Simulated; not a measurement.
**Run report: Ga$_{4}$P$_{4}$H, single-point calculation**

Ga$_{4}$P$_{4}$H (slab, 9 atoms in the cell), set up with DFT, PBE, dispersion d3bj, plane waves, PAW, PAW set soft_1.

Figures and captions count atoms from 1; the log counts them from 0 in places.

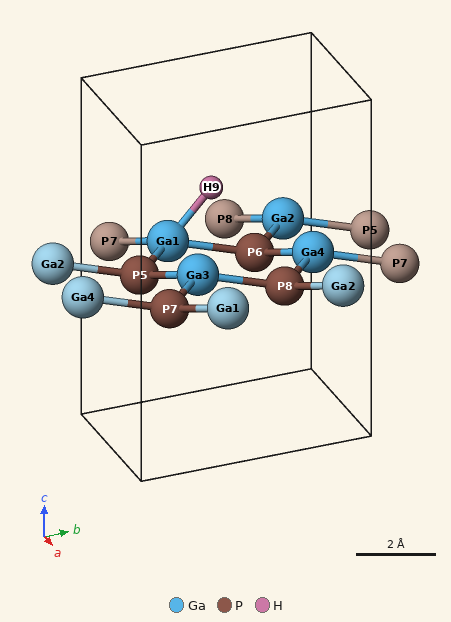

The structure (ball-and-stick view of the cell of the calculation, with the vacuum cut short, seen slightly off an axis; neighbours outside the cell are drawn fainter; atoms are numbered from 1 in the order of the input).

## Input file
```yaml
crystal:
  lattice:
    - [7.762415894, 0.0, 0.0]
    - [-3.881207947, 6.7224493589, 0.0]
    - [0.0, 0.0, 15.8968055074]
  atoms:
    - { symbol: Ga, position: [0.1666666667, 0.3333333333, 0.2765842172] }
    - { symbol: Ga, position: [0.1666666667, 0.8333333333, 0.2765842172] }
    - { symbol: Ga, position: [0.6666666667, 0.3333333333, 0.2765842172] }
    - { symbol: Ga, position: [0.6666666667, 0.8333333333, 0.2765842172] }
    - { symbol: P, position: [0.3333333333, 0.1666666667, 0.251622881] }
    - { symbol: P, position: [0.3333333333, 0.6666666667, 0.251622881] }
    - { symbol: P, position: [0.8333333334, 0.1666666667, 0.251622881] }
    - { symbol: P, position: [0.8333333333, 0.6666666667, 0.251622881] }
    - { symbol: H, position: [0.25, 0.5, 0.3609384294], spin: 1.0 }
basis:
  ecutwfc: "30 meV"
kpoints:
  mp_grid: { grid: [6, 6, 1] }
hamiltonian:
  xc: pbe
  pseudopotentials: { kind: paw, paw: { folder: soft_1 } }
  dispersion: d3bj
scf:
  occupations: { method: gaussian, width: 0.05 }
  max_iter: 75
output:
  forces: true
  eigenvalues: true
magnetization:
  spin_polarized: true
efield:
  axis: 3
  dipole_correction: true
  ramp_width: 0.04
```

Machine: 2 threads of Arm Neoverse V1, 24 GiB of memory available, shared host.

Command:
```bash
dft run input.yaml --threads 2 --pin off --max-ram 6144MiB --backend cpu --events-out ev --progress --plain --runs-dir out
```

## What the program printed
```
Error: inconsistent input (basis.ecutwfc, kpoints): the smallest per-k basis holds n_pw = 0 plane waves (k-point 1, counted from 0 among those solved) but the deck needs at least 38 band(s) per channel, and no run solves more bands than the smallest per-k basis has plane waves; raise basis.ecutwfc until the smallest per-k basis, which caps the automatic band count, holds at least 38 plane waves
```

## What the run reported

```tsv
quantity	value
outcome	refused by the program
```

The input was spoiled on purpose: a cutoff in the wrong unit (`basis.ecutwfc`). The program refused the input: “inconsistent input (basis.ecutwfc, kpoints): the smallest per-k basis holds n_pw = 0 plane waves (k-point 1, counted from 0 among those solved) but the deck needs at least 38 band(s) per channel, and no run solves more bands than the smallest per-k basis has plane waves …”

Cost: the run behind this (9 atoms in its input) lasted 0.05 s of wall time on 2 threads of Arm Neoverse V1. The machine was shared, and the program was a development build.
